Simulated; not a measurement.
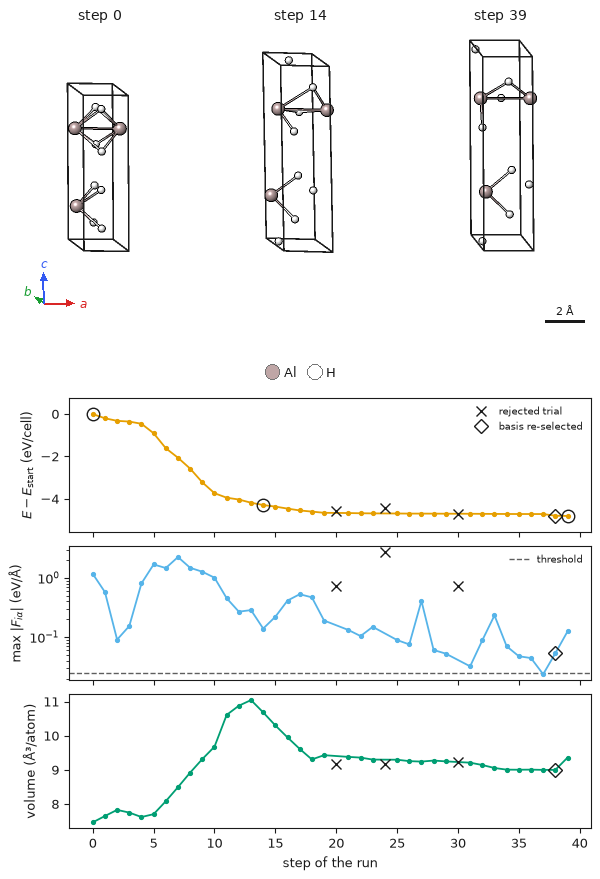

Frames of a relaxation of a crystal of AlH4 (a generated structure, set up in P1) (coarse preliminary run), marked on the history of the run. The picture is a ball-and-stick view of the cell of the calculation, seen slightly off an axis.

Level of theory: DFT PBE, scalar-relativistic, plane waves, PAW. Settings: plane-wave cutoff 420 eV; k-point mesh 8 × 6 × 4; occupations gaussian; smearing width 0.2 eV; no spin polarisation; cell and atoms relaxed; force threshold 0.025 eV/Å; at most 60 steps.

Question: What happens along the run?

Answer: The run was cut off at its time limit before the relaxation converged, so the last structure is only a point on the way. The energy falls by 4.803 eV per cell of the calculation in 35 accepted moves (39 points after the start). Largest force component: 1.2 eV/Å at the start, 0.12 eV/Å at the end. The pressure goes from 3.93 to 0.25 GPa. The line search rejected the trial steps at points 20, 24, 30 of the run, counted from 0. The SCF was repeated once at an unchanged geometry on a basis and grid sized afresh for the cell, which shifted the energy by 80.2 meV per cell of the calculation at most. The atom that moves furthest relative to the cell is an H atom (1.77 Å in a general direction near [3 −1 −1]). Largest moves by element: H 1.77 Å, Al 1.38 Å. The volume changes by +25.4 %, with a 2.339 → 2.596 Å (+11.0 %), b 3.965 → 3.648 Å (−8.0 %), c 8.060 → 10.003 Å (+24.1 %), α 88.5° → 81.2°, β 92.0° → 91.3°, γ 92.1° → 89.8°. Near-neighbour distances that change, for instance: Al–H 1.812 → 4.092 Å, Al–H 1.783 → 3.794 Å, Al–H 1.667 → 3.356 Å, Al–H 3.447 → 1.827 Å. New near contacts form: H–H (2.09 → 0.76 Å). Near contacts open: Al–H (1.67 → 3.36 Å), Al–H (1.78 → 3.79 Å), Al–H (1.81 → 4.09 Å), Al–H (1.83 → 2.68 Å). Bond angles that change, for instance: H–Al–H 176.7° → 150.0°, H–Al–H 100.6° → 77.3°, H–Al–H 173.2° → 150.1°. The space group stays P1 (No. 1). Cost: 9.9 min on 1 thread of Intel(R) Xeon(R) Processor @ 2.70GHz, with other jobs on the host, peak memory 0.49 GiB. Energy changes below include the shifts from bases selected anew. From step 0 to 14: an H atom moves most (1.46 Å), volume +43.2 %, energy −4.288 eV per cell of the calculation. From step 14 to 39: an H atom moves most (1.02 Å), volume −12.4 %, energy −0.514 eV per cell of the calculation.
